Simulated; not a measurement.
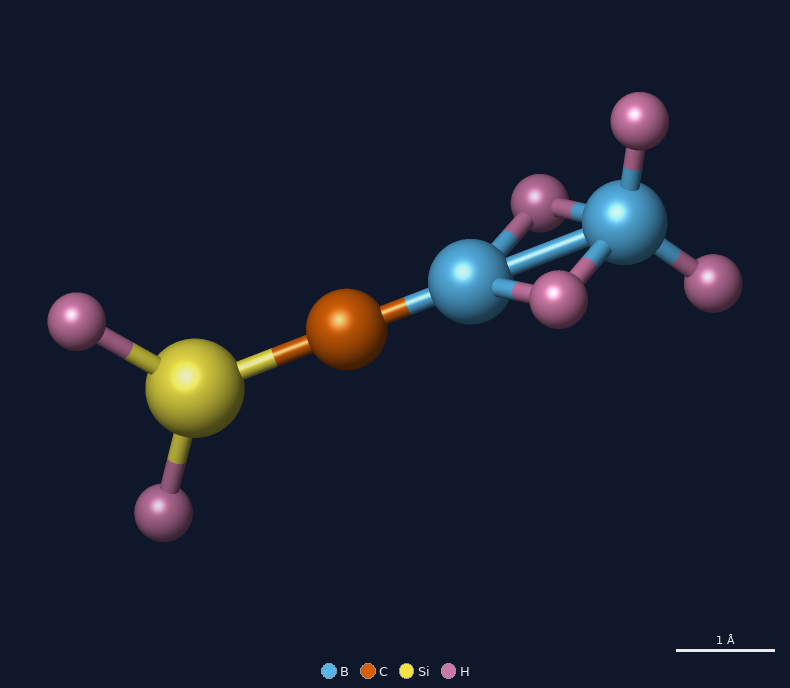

Source: calculation with the program.

Rendered structure (ball-and-stick style). Every bond is drawn as one stick, whatever its order.

Give the formula.

CH₆B₂Si, 10 atoms: 1 carbon, 6 hydrogen, 2 boron and 1 silicon.

How many bonds of each kind are drawn?

6 B–H, 2 Si–H, 1 B–B, 1 C–B, 1 C–Si. Sticks follow a distance rule.

Timing: a run of the PBE0-D4/def2-TZVP calculation behind this (10 atoms in its input) needed 40 s of wall time on 2 threads of Intel Xeon Platinum 8259CL. The host was shared with other jobs. The program was a development build.
